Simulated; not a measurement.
Run report: AlGeNH₃O, geometry relaxation

The run: geometry relaxation of AlGeNH₃O, multiplicity 2. Method and program: PBE0/def2-SVP, UKS.

Figures and captions count atoms from 1; the log counts them from 0 in places.

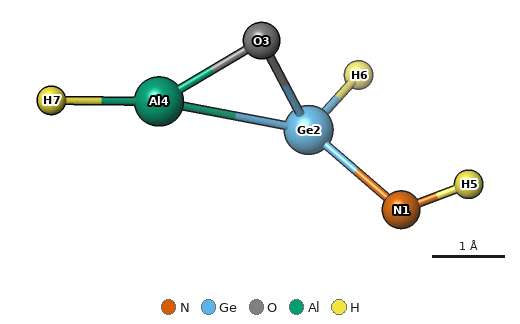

The starting structure (ball-and-stick view, seen at a tilt; atoms are numbered from 1 in the order of the input). Sticks mark near contacts.

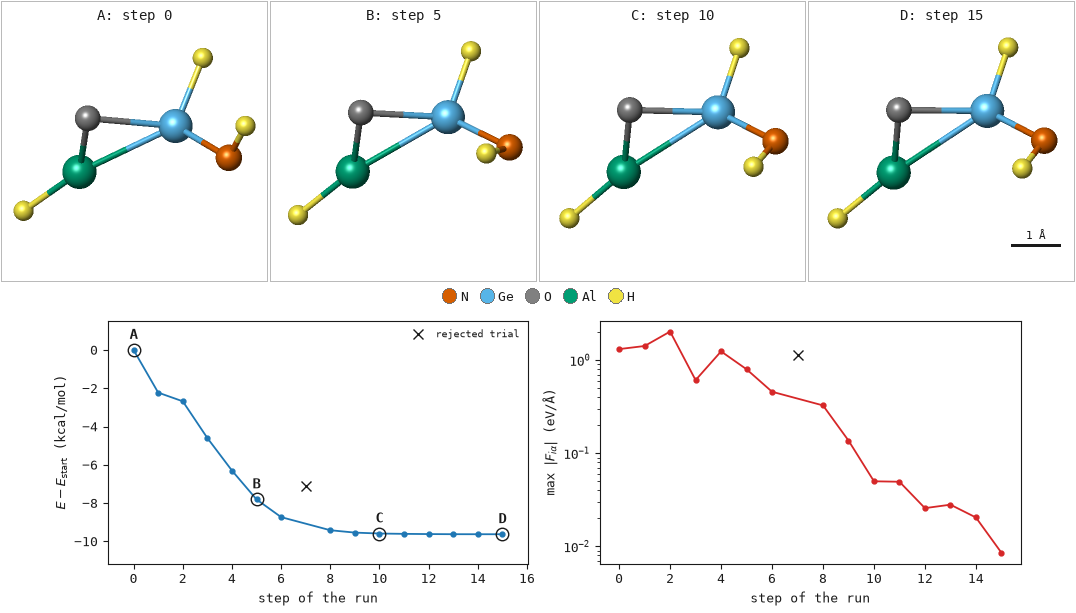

Frames of the relaxation (ball-and-stick view, seen at a tilt) above the curves, on which the letters mark them (the first geometry is step 0 here and step 1 in the log).

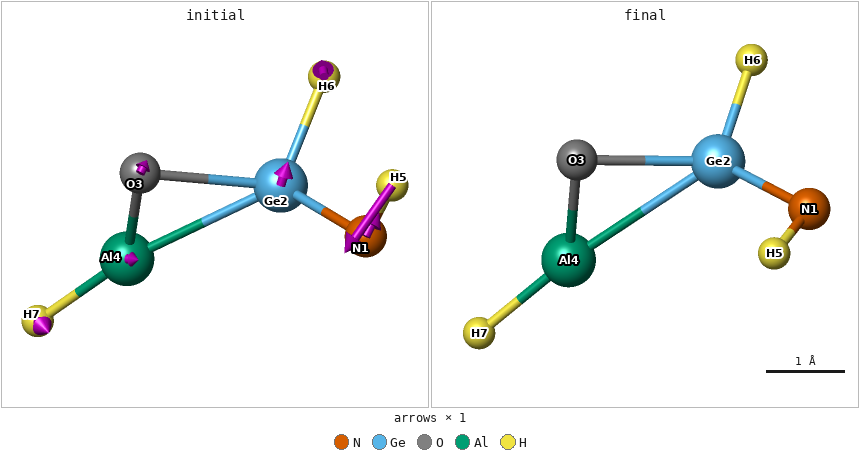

Before (left) and after (right) the relaxation, at one scale (ball-and-stick view, seen at a tilt). The pink arrows give the displacements, at true length. Over 15 geometry steps the energy falls by 9.63 kcal/mol. Largest force component: 1.3 eV/Å at the start, 0.0086 eV/Å at the end. The line search rejected the trial step at point 7 (counted from 0) and went back. The largest move after the best rigid fit is that of H5, 1.08 Å. Largest moves by element: H 1.08 Å, N 0.40 Å, Ge 0.33 Å, O 0.20 Å, Al 0.18 Å. Among the contacts that change: Ge2–Al4 2.331 → 2.429 Å, N1–Ge2 1.822 → 1.772 Å, Ge2–O3 1.896 → 1.868 Å, O3–Al4 1.699 → 1.718 Å. Among the angles that change: N1–Ge2–H6 103.9° → 113.4°, N1–Ge2–O3 114.7° → 120.9°, Ge2–Al4–H7 168.5° → 174.2°. (Atoms are counted from 1 in the order of the input.)

These pictures come from the run below.

**Input file**
```yaml
crystal:
  periodic: [false, false, false]
  atoms:
    - {symbol: N, position_ang: [-1.000700, 1.330400, 0.514400]}
    - {symbol: Ge, position_ang: [0.239100, 0.000100, 0.626900]}
    - {symbol: O, position_ang: [1.177500, -0.346000, -0.983500]}
    - {symbol: Al, position_ang: [0.431500, -1.856900, -0.769100]}
    - {symbol: H, position_ang: [-0.662600, 2.276400, 0.611900]}
    - {symbol: H, position_ang: [1.237900, 0.511900, 1.685400]}
    - {symbol: H, position_ang: [0.351700, -3.244100, -1.515600]}
basis:
  gaussian:
    orbitals: def2-SVP
magnetization:
  spin_polarized: true
  initial_magnetization: 1
hamiltonian:
  xc: {name: PBE0}
relax: {}
```

Run as:
```bash
dft run in.yaml --threads 1 --pin off --max-ram 3480MiB --events-out events.jsonl --progress --plain --runs-dir runs
```

**What the program printed**
```
The last accepted step is kept in runs//last_step.txt (removed where the run ends without a failure and the disk answers)
Functional definition: PBE0
  name "PBE0"
  parameter a = 0.25
  parameter kappa = 0.804
  parameter beta = 0.06672455060314922
  exchange = (1 - a)*pbe_x(kappa = kappa, mu = beta*pi^2/3) + a*exact_x
  correlation = pbe_c(beta = beta)
963 factors; integrals over basis functions are off by at most 3.1e-4 eV
mean field evaluation 1: about -66655.6887 eV, gradient 5.9e1 eV
mean field evaluation 2: about -66500.1054 eV, gradient 1.4e2 eV
mean field evaluation 4: about -66640.9811 eV, gradient 6.4e1 eV
mean field evaluation 8: about -66673.0622 eV, gradient 1.0e0 eV
mean field evaluation 16: about -66673.0842 eV, gradient 1.9e-2 eV
mean field evaluation 32: about -66673.0842 eV, gradient 1.8e-5 eV
mean field -66673.08421408 eV, -2450.1906522279 hartree, gradient 1.8e-5 eV, S^2 0.753945; 2 other end points of the search recorded, 0 dependent functions left out
the calculation of the forces begins
reference -66673.08424483 eV, -2450.1906533578 hartree; 32, 31 occupied and 61, 62 virtual orbitals, 963 factors
relax step   1: F+E_penalty+E_count = -66673.08421408 eV  Δ(F+E_penalty+E_count) = +0.000e0 eV  max|allowed force component| = 1.313e0 eV/Å  Δτ_max = 0.0000 Å  (71 SCF iters, accepted)
these checks for a lower state are left out or cut short: starts, cluster_reference, orbital_swaps, neighbouring_geometries, increment
963 factors; integrals over basis functions are off by at most 3.1e-4 eV
mean field -66673.18076851 eV, -2450.1942005378 hartree, gradient 1.6e-5 eV, S^2 0.754555; 0 other end points of the search recorded, 0 dependent functions left out
[... from here on the field's lines of each further geometry are left out, up to the last ...]
relax step   2: F+E_penalty+E_count = -66673.18076851 eV  Δ(F+E_penalty+E_count) = -9.655e-2 eV  max|allowed force component| = 1.417e0 eV/Å  Δτ_max = 0.1949 Å  (48 SCF iters, accepted)
relax step   3: F+E_penalty+E_count = -66673.20048199 eV  Δ(F+E_penalty+E_count) = -1.971e-2 eV  max|allowed force component| = 2.026e0 eV/Å  Δτ_max = 0.1956 Å  (46 SCF iters, accepted)
relax step   4: F+E_penalty+E_count = -66673.28363049 eV  Δ(F+E_penalty+E_count) = -8.315e-2 eV  max|allowed force component| = 6.102e-1 eV/Å  Δτ_max = 0.2000 Å  (41 SCF iters, accepted)
relax step   5: F+E_penalty+E_count = -66673.35737529 eV  Δ(F+E_penalty+E_count) = -7.374e-2 eV  max|allowed force component| = 1.240e0 eV/Å  Δτ_max = 0.1997 Å  (43 SCF iters, accepted)
relax step   6: F+E_penalty+E_count = -66673.42273228 eV  Δ(F+E_penalty+E_count) = -6.536e-2 eV  max|allowed force component| = 7.977e-1 eV/Å  Δτ_max = 0.2000 Å  (41 SCF iters, accepted)
relax step   7: F+E_penalty+E_count = -66673.46283360 eV  Δ(F+E_penalty+E_count) = -4.010e-2 eV  max|allowed force component| = 4.576e-1 eV/Å  Δτ_max = 0.1999 Å  (44 SCF iters, accepted)
relax step   8: F+E_penalty+E_count = -66673.39313877 eV  Δ(F+E_penalty+E_count) = +6.969e-2 eV  max|allowed force component| = 1.134e0 eV/Å  Δτ_max = 0.1801 Å  (44 SCF iters, rejected (line search))
relax step   9: F+E_penalty+E_count = -66673.49252272 eV  Δ(F+E_penalty+E_count) = -2.969e-2 eV  max|allowed force component| = 3.264e-1 eV/Å  Δτ_max = 0.0871 Å  (43 SCF iters, accepted)
relax step  10: F+E_penalty+E_count = -66673.49790656 eV  Δ(F+E_penalty+E_count) = -5.384e-3 eV  max|allowed force component| = 1.370e-1 eV/Å  Δτ_max = 0.0614 Å  (40 SCF iters, accepted)
relax step  11: F+E_penalty+E_count = -66673.49998298 eV  Δ(F+E_penalty+E_count) = -2.076e-3 eV  max|allowed force component| = 5.004e-2 eV/Å  Δτ_max = 0.0168 Å  (42 SCF iters, accepted)
relax step  12: F+E_penalty+E_count = -66673.50073996 eV  Δ(F+E_penalty+E_count) = -7.570e-4 eV  max|allowed force component| = 4.947e-2 eV/Å  Δτ_max = 0.0238 Å  (40 SCF iters, accepted)
relax step  13: F+E_penalty+E_count = -66673.50122466 eV  Δ(F+E_penalty+E_count) = -4.847e-4 eV  max|allowed force component| = 2.577e-2 eV/Å  Δτ_max = 0.0107 Å  (41 SCF iters, accepted)
relax step  14: F+E_penalty+E_count = -66673.50149752 eV  Δ(F+E_penalty+E_count) = -2.729e-4 eV  max|allowed force component| = 2.807e-2 eV/Å  Δτ_max = 0.0115 Å  (40 SCF iters, accepted)
relax step  15: F+E_penalty+E_count = -66673.50156559 eV  Δ(F+E_penalty+E_count) = -6.808e-5 eV  max|allowed force component| = 2.046e-2 eV/Å  Δτ_max = 0.0060 Å  (35 SCF iters, accepted)
the calculation of the forces begins
reference -66673.50162789 eV, -2450.2059919023 hartree; 32, 31 occupied and 61, 62 virtual orbitals, 963 factors
relax step  16: F+E_penalty+E_count = -66673.50159731 eV  Δ(F+E_penalty+E_count) = -3.171e-5 eV  max|allowed force component| = 8.572e-3 eV/Å  Δτ_max = 0.0021 Å  (35 SCF iters, accepted)
963 factors; integrals over basis functions are off by at most 4.7e-4 eV
mean field evaluation 160: about -66673.4862 eV, gradient 1.8e-1 eV
mean field -66673.50159731 eV, -2450.2059907785 hartree, gradient 2.3e-5 eV, S^2 0.789661; 3 other end points of the search recorded, 0 dependent functions left out
the calculation of the forces begins
reference -66673.50162789 eV, -2450.2059919023 hartree; 32, 31 occupied and 61, 62 virtual orbitals, 963 factors
Total energy: -66673.50162789 eV, -2450.2059919023 hartree
Atom 0 at    -0.782488     1.483652     0.777051 Å, force    -0.000443    -0.002605    -0.008572 eV/Å
Atom 1 at     0.428853     0.190462     0.783720 Å, force     0.003048     0.004930     0.008048 eV/Å
Atom 2 at     1.328437    -0.289149    -0.782034 Å, force     0.000281    -0.002452     0.000210 eV/Å
Atom 3 at     0.354238    -1.703642    -0.735338 Å, force     0.001869     0.000286    -0.003477 eV/Å
Atom 4 at    -1.107510     1.688802    -0.176968 Å, force    -0.000838     0.001610     0.006669 eV/Å
Atom 5 at     1.394626     0.267687     1.973036 Å, force    -0.003104    -0.001706    -0.004477 eV/Å
Atom 6 at     0.158244    -2.966011    -1.669068 Å, force    -0.000813    -0.000063     0.001599 eV/Å
Dipole moment:    -0.031027    -0.561557    -0.229447 e Å
```

**Trajectory as extended XYZ (Å, eV, eV/Å), 15 of the 16 frames kept, from step=1 to step=16**
```
7
Properties=species:S:1:pos:R:3:forces:R:3 step=1 energy=-66673.08421
N    -1.0007    1.3304    0.5144   -1.3131  -0.2774  -0.1214
Ge    0.2391    0.0001    0.6269    0.6538  -0.4539   0.0278
O     1.1775   -0.3460   -0.9835    0.2022   0.6218  -0.0624
Al    0.4315   -1.8569   -0.7691   -0.2856  -0.5255   0.0392
H    -0.6626    2.2764    0.6119    0.5664   0.7336  -0.0893
H     1.2379    0.5119    1.6854    0.1736  -0.0797   0.2112
H     0.3517   -3.2441   -1.5156    0.0027  -0.0189  -0.0051
7
Properties=species:S:1:pos:R:3:forces:R:3 step=2 energy=-66673.18077
N    -1.0488    1.2952    0.6020    0.1285   1.4174   0.0488
Ge    0.2645    0.0015    0.6732    0.3355  -0.4173  -0.0707
O     1.1508   -0.2982   -0.9761    0.1264   0.4258   0.0247
Al    0.4251   -1.8309   -0.7672   -0.1618  -0.2882   0.0436
H    -0.6500    2.2644    0.4177   -0.3518  -1.1753  -0.0398
H     1.2912    0.4508    1.7513   -0.0826   0.0274   0.0032
H     0.3416   -3.2109   -1.5306    0.0058   0.0102  -0.0099
7
Properties=species:S:1:pos:R:3:forces:R:3 step=3 energy=-66673.20048
N    -1.0398    1.3060    0.7264    0.9364   1.9350  -0.8152
Ge    0.2661   -0.0199    0.7149    0.0009   0.0917  -0.0440
O     1.1230   -0.2565   -0.9601    0.0126   0.0898   0.0768
Al    0.4194   -1.8117   -0.7751   -0.0134  -0.0869  -0.0618
H    -0.6359    2.2079    0.2310   -0.8624  -2.0259   0.8384
H     1.2980    0.4309    1.7861   -0.0683  -0.0368   0.0016
H     0.3435   -3.1849   -1.5528   -0.0057   0.0331   0.0042
7
Properties=species:S:1:pos:R:3:forces:R:3 step=4 energy=-66673.28363
N    -1.0393    1.3229    0.7848    0.6102   0.4592  -0.3682
Ge    0.2717    0.0288    0.7108    0.0199  -0.6039   0.3139
O     1.1442   -0.2277   -0.9497    0.0122   0.3053  -0.0025
Al    0.4082   -1.7677   -0.7853   -0.0529  -0.1283   0.0774
H    -0.6098    2.0297    0.1440   -0.6068  -0.0117   0.0548
H     1.2883    0.4328    1.8088    0.0045  -0.0287  -0.0163
H     0.3111   -3.1469   -1.5431    0.0129   0.0082  -0.0590
7
Properties=species:S:1:pos:R:3:forces:R:3 step=5 energy=-66673.35738
N    -0.9513    1.3835    0.8394    0.6046   0.6742  -1.2405
Ge    0.2815   -0.0013    0.7660   -0.1003   0.3284   0.1880
O     1.1305   -0.2106   -0.9135   -0.0295  -0.0647   0.0444
Al    0.4111   -1.7642   -0.7705    0.0120  -0.0213  -0.1222
H    -0.7242    1.9957   -0.0162   -0.4799  -0.8524   1.1079
H     1.3216    0.3839    1.8479   -0.0066  -0.1027   0.0070
H     0.3053   -3.1152   -1.5828   -0.0004   0.0386   0.0153
7
Properties=species:S:1:pos:R:3:forces:R:3 step=6 energy=-66673.42273
N    -0.9225    1.4015    0.8304    0.5995   0.0737  -0.7977
Ge    0.3540    0.0591    0.7649   -0.4147   0.3259  -0.0257
O     1.2559   -0.2284   -0.8814   -0.2259  -0.1061   0.1705
Al    0.3935   -1.7202   -0.7688    0.1215   0.0847  -0.0825
H    -0.8871    1.9088   -0.0930   -0.1646  -0.4292   0.6622
H     1.3559    0.3166    1.8983    0.0780   0.0090   0.0907
H     0.2247   -3.0656   -1.5799    0.0062   0.0419  -0.0175
7
Properties=species:S:1:pos:R:3:forces:R:3 step=7 energy=-66673.46283
N    -0.7583    1.5156    0.8314   -0.2170  -0.0640  -0.4576
Ge    0.3366    0.0696    0.7816    0.3298   0.4071   0.2659
O     1.2716   -0.2736   -0.8282   -0.1513  -0.0821   0.0699
Al    0.3776   -1.7361   -0.7629    0.0773   0.0507  -0.1016
H    -1.0384    1.8010   -0.1278    0.1106  -0.0741   0.3239
H     1.3566    0.3291    1.9242   -0.1106  -0.2139  -0.1305
H     0.2287   -3.0337   -1.6480   -0.0388  -0.0236   0.0302
7
Properties=species:S:1:pos:R:3:forces:R:3 step=9 energy=-66673.49252
N    -0.7747    1.5090    0.8010   -0.0974  -0.0232  -0.3098
Ge    0.3781    0.1357    0.7886    0.0753   0.0799   0.0082
O     1.2828   -0.2505   -0.8198    0.0440  -0.0044   0.0066
Al    0.3860   -1.7073   -0.7654   -0.0822   0.0167   0.0714
H    -1.0734    1.7514   -0.1631    0.1256  -0.0896   0.3264
H     1.3825    0.2521    1.9557   -0.0808  -0.0033  -0.0879
H     0.1930   -3.0186   -1.6267    0.0155   0.0239  -0.0149
7
Properties=species:S:1:pos:R:3:forces:R:3 step=10 energy=-66673.49791
N    -0.7903    1.4729    0.7877   -0.0531   0.0530  -0.1370
Ge    0.4045    0.1474    0.7874    0.1049   0.0322   0.0486
O     1.3338   -0.2746   -0.7954   -0.0008   0.0645  -0.0041
Al    0.3662   -1.6867   -0.7671   -0.0272  -0.0862   0.0546
H    -1.0870    1.7203   -0.1695    0.0458  -0.0485   0.1283
H     1.3900    0.2817    1.9650   -0.0728  -0.0355  -0.0669
H     0.1570   -2.9891   -1.6377    0.0032   0.0203  -0.0236
7
Properties=species:S:1:pos:R:3:forces:R:3 step=11 energy=-66673.49998
N    -0.7935    1.4705    0.7841    0.0185   0.0026   0.0500
Ge    0.4102    0.1552    0.7864    0.0311   0.0109  -0.0212
O     1.3261   -0.2669   -0.8018   -0.0177   0.0010   0.0265
Al    0.3735   -1.6928   -0.7533   -0.0185  -0.0178   0.0163
H    -1.0819    1.7159   -0.1712   -0.0176  -0.0029  -0.0477
H     1.3868    0.2726    1.9660   -0.0094  -0.0050  -0.0091
H     0.1531   -2.9828   -1.6398    0.0136   0.0111  -0.0149
7
Properties=species:S:1:pos:R:3:forces:R:3 step=12 energy=-66673.50074
N    -0.7872    1.4743    0.7787    0.0045  -0.0099  -0.0014
Ge    0.4203    0.1649    0.7878   -0.0214   0.0313  -0.0495
O     1.3331   -0.2735   -0.7944   -0.0201  -0.0076   0.0313
Al    0.3693   -1.6933   -0.7459   -0.0091  -0.0096   0.0012
H    -1.0964    1.6980   -0.1770    0.0174  -0.0117   0.0144
H     1.3891    0.2724    1.9713    0.0177   0.0037   0.0128
H     0.1462   -2.9709   -1.6500    0.0110   0.0038  -0.0088
7
Properties=species:S:1:pos:R:3:forces:R:3 step=13 energy=-66673.50122
N    -0.7849    1.4755    0.7768   -0.0187   0.0106  -0.0133
Ge    0.4242    0.1728    0.7882   -0.0197   0.0195  -0.0255
O     1.3306   -0.2784   -0.7876    0.0001  -0.0175  -0.0019
Al    0.3640   -1.6972   -0.7405   -0.0050  -0.0025  -0.0011
H    -1.0994    1.6910   -0.1793    0.0162  -0.0106   0.0258
H     1.3921    0.2740    1.9722    0.0192  -0.0003   0.0200
H     0.1478   -2.9659   -1.6593    0.0078   0.0007  -0.0040
7
Properties=species:S:1:pos:R:3:forces:R:3 step=14 energy=-66673.50150
N    -0.7846    1.4794    0.7764    0.0148  -0.0142  -0.0010
Ge    0.4285    0.1834    0.7872   -0.0248   0.0156  -0.0281
O     1.3298   -0.2870   -0.7831   -0.0050  -0.0010   0.0118
Al    0.3566   -1.7020   -0.7365    0.0039   0.0081   0.0019
H    -1.1039    1.6879   -0.1790    0.0034  -0.0040   0.0067
H     1.3950    0.2741    1.9741    0.0074  -0.0033   0.0060
H     0.1530   -2.9639   -1.6686    0.0002  -0.0011   0.0026
7
Properties=species:S:1:pos:R:3:forces:R:3 step=15 energy=-66673.50157
N    -0.7828    1.4821    0.7766   -0.0025   0.0000  -0.0023
Ge    0.4289    0.1885    0.7842    0.0033   0.0114   0.0205
O     1.3285   -0.2887   -0.7819    0.0057  -0.0002  -0.0055
Al    0.3537   -1.7026   -0.7346    0.0017  -0.0122  -0.0125
H    -1.1062    1.6875   -0.1778   -0.0031   0.0038   0.0005
H     1.3949    0.2693    1.9731   -0.0031  -0.0028  -0.0044
H     0.1573   -2.9643   -1.6691   -0.0020   0.0000   0.0037
7
Properties=species:S:1:pos:R:3:forces:R:3 step=16 energy=-66673.50160
N    -0.7825    1.4837    0.7771   -0.0004  -0.0026  -0.0086
Ge    0.4289    0.1905    0.7837    0.0030   0.0049   0.0080
O     1.3284   -0.2891   -0.7820    0.0003  -0.0025   0.0002
Al    0.3542   -1.7036   -0.7353    0.0019   0.0003  -0.0035
H    -1.1075    1.6888   -0.1770   -0.0008   0.0016   0.0067
H     1.3946    0.2677    1.9730   -0.0031  -0.0017  -0.0045
H     0.1582   -2.9660   -1.6691   -0.0008  -0.0001   0.0016
```

**Results in brief**

```csv
quantity,value
outcome,converged
total energy,−2450.205992 hartree
basis functions,93
largest force,0.010 eV/Å
⟨S²⟩,0.790
SCF solution under orbital rotations,stable
dipole moment,2.92 D
hardware,"1 thread of Arm Neoverse V1, 24 GiB of memory available, shared host"
wall time,2.3 min
peak memory,0.3 GiB
```
